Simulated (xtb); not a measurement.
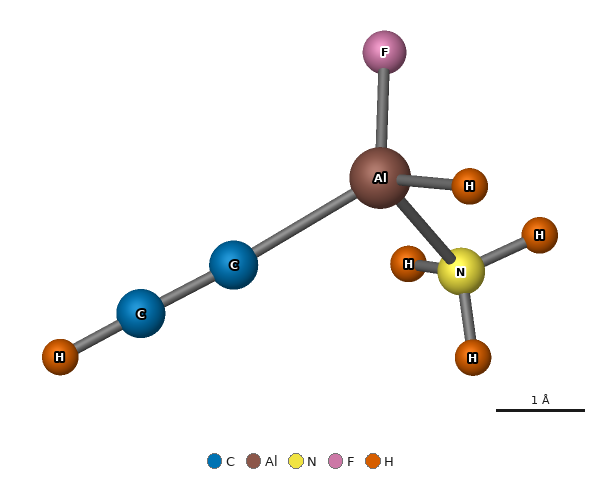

Figure 1. The input geometry (ball-and-stick view, seen at a tilt). Sticks mark near contacts. Bond lengths as drawn: Al–C 1.96 Å, Al–F 1.66 Å, Al–H 1.53 Å, Al–N 2.07 Å, C–C 1.21 Å, C–H 1.06 Å and H–N 1.01 to 1.02 Å.

C$_{2}$H$_{5}$AlFN: energy and gradient calculation

- system: C$_{2}$H$_{5}$AlFN
- method: GFN-FF (xtb 6.7.1)

The geometry comes from this level: GFN2-xTB.

### The input (mol.xyz)
```
10
start
C     -2.25931     1.47147     0.13317
C     -1.13666     1.06962    -0.07404
Al     0.71728     0.58524    -0.47171
N      0.73932    -1.30757     0.37167
F      1.10767     0.04062    -1.99361
H     -3.24238     1.80602     0.32503
H      1.87893     1.27176     0.25830
H      1.63933    -1.75582     0.21525
H      0.02983    -1.84180    -0.12713
H      0.52599    -1.33954     1.36308
```

Launch command:
```bash
xtb --grad --gfnff -- mol.xyz > out.txt 2> xtb.err
```

### Output
```
* xtb version 6.7.1
   ID    Z sym.   atoms
    1    6 C      1, 2
    2   13 Al     3
    3    7 N      4
    4    9 F      5
    5    1 H      6-10

           -------------------------------------------------
          |                Calculation Setup                |
           -------------------------------------------------

          program call               : xtb --grad --gfnff -- mol.xyz
          coordinate file            : mol.xyz
          omp threads                :                     1

          ==================== Thresholds ====================
          CN  :   150.00000
          rep :   500.00000
          disp:  2500.00000
          HB1 :   250.00000
          HB2 :   450.00000

          Pauling EN used:
          Z : 1  EN :  2.20
          Z : 6  EN :  2.55
          Z : 7  EN :  3.04
          Z : 9  EN :  3.98
          Z :13  EN :  1.61
          electric field strengths (au): 0.000

           -------------------------------------------------
          |           Force Field Initialization            |
           -------------------------------------------------

          distances ...
          ----------------------------------------
          generating topology and atomic info file ...
          pair mat ...
          computing topology distances matrix with Floyd-Warshall algo ...
          making topology EEQ charges ...
          #fragments for EEQ constrain: 1
          ----------------------------------------
          generating topology and atomic info file ...
          pair mat ...
          computing topology distances matrix with Floyd-Warshall algo ...
          making topology EEQ charges ...
          #fragments for EEQ constrain: 1
          rings ...
          # BATM   38
          # H in HB   5

  atom   neighbors  erfCN metchar sp-hybrid imet pi  qest     coordinates
    1  C       2    1.93   0.00         1    0    1  -0.036   -4.269477    2.780675    0.251655
    2  C       2    1.92   0.00         1    0    1  -0.032   -2.147976    2.021289   -0.139915
    3  Al      4    3.46   0.07         3    1    0   0.257    1.355463    1.105943   -0.891403
    4  N       4    3.46   0.00         3    0    0  -0.295    1.397112   -2.470949    0.702355
    5  F       1    0.98   0.00         0    0    0  -0.330    2.093193    0.076761   -3.767377
    6  H       1    0.98   0.00         0    0    0   0.064   -6.127210    3.412883    0.614218
    7  H       1    0.97   0.01         0    0    0   0.018    3.550663    2.403278    0.488116
    8  H       1    0.98   0.00         0    0    0   0.118    3.097885   -3.318019    0.406764
    9  H       1    0.98   0.00         0    0    0   0.118    0.056371   -3.480498   -0.240241
   10  H       1    0.98   0.00         0    0    0   0.118    0.993977   -2.531364    2.575848

          #atoms :   10
          #bonds :   9
          #angl  :   14
          #tors  :   9
          #nmol  :   1
          #optfrag :   1
           -------------------------------------------------
          |                   G F N - F F                   |
          |          A general generic force-field          |
          |                  Version 1.0.3                  |
           -------------------------------------------------
          Number of HB bonds (bound hydrogen)     19
          Number of HB bonds (unbound hydrogen)   11
          Number of XB bonds                      0

 E+G (total)                   0 d,  0 h,  0 min,  0.000 sec
 distance/D3 list               ...        0 min,  0.000 sec (  1.091%)
 non bonded repulsion           ...        0 min,  0.000 sec (  5.870%)
 dCN                            ...        0 min,  0.000 sec (  8.213%)
 EEQ energy and q               ...        0 min,  0.000 sec ( 12.173%)
 D3                             ...        0 min,  0.000 sec (  9.095%)
 EEQ gradient                   ...        0 min,  0.000 sec (  2.511%)
 bonds                          ...        0 min,  0.000 sec (  8.530%)
 bend and torsion               ...        0 min,  0.000 sec ( 11.639%)
 bonded ATM                     ...        0 min,  0.000 sec (  3.868%)
 HB/XB (incl list setup)        ...        0 min,  0.000 sec ( 27.820%)

         :::::::::::::::::::::::::::::::::::::::::::::::::::::
         ::                     SUMMARY                     ::
         :::::::::::::::::::::::::::::::::::::::::::::::::::::
         :: total energy              -1.494431147890 Eh    ::
         :: gradient norm              0.073923421193 Eh/a0 ::
         ::.................................................::
         :: bond energy               -1.519665332904 Eh    ::
         :: angle energy               0.002369948044 Eh    ::
         :: torsion energy             0.000004285778 Eh    ::
         :: repulsion energy           0.078832470558 Eh    ::
         :: electrostat energy        -0.052679679698 Eh    ::
         :: dispersion energy         -0.003617984368 Eh    ::
         :: HB energy                 -0.000000066968 Eh    ::
         :: XB energy                  0.000000000000 Eh    ::
         :: bonded atm energy          0.000325211668 Eh    ::
         :: external energy            0.000000000000 Eh    ::
         :: add. restraining           0.000000000000 Eh    ::
         :: total charge               0.000000000000 e     ::
         :::::::::::::::::::::::::::::::::::::::::::::::::::::

           -------------------------------------------------
          |                Property Printout                |
           -------------------------------------------------

molecular dipole:
                 x           y           z       tot (Debye)
 q only:       -0.315      -0.077       1.120       2.963

           -------------------------------------------------
          | TOTAL ENERGY               -1.494431147890 Eh   |
          | GRADIENT NORM               0.073923421193 Eh/α |
           -------------------------------------------------
########################################################################
[WARNING] Runtime exception occurred
-1- gfnff_setup: Could not read topology file.
########################################################################

------------------------------------------------------------------------
------------------------------------------------------------------------
 total:
 *  cpu-time:     0 d,  0 h,  0 min,  0.003 sec
 * ratio c/w:     1.000 speedup
 SCF:
 *  cpu-time:     0 d,  0 h,  0 min,  0.000 sec
 * ratio c/w:     1.002 speedup
```

### Standard error
```
normal termination of xtb
```

### Results in brief

- outcome: converged
- total energy: −1.494431 hartree
- dispersion energy: −0.003618 hartree
- largest force: 2.562 eV/Å
- dipole moment: 2.96 D
- hardware: 1 thread of Arm Neoverse V1, 24 GiB of memory available, shared host
- peak memory: 0.073 GiB
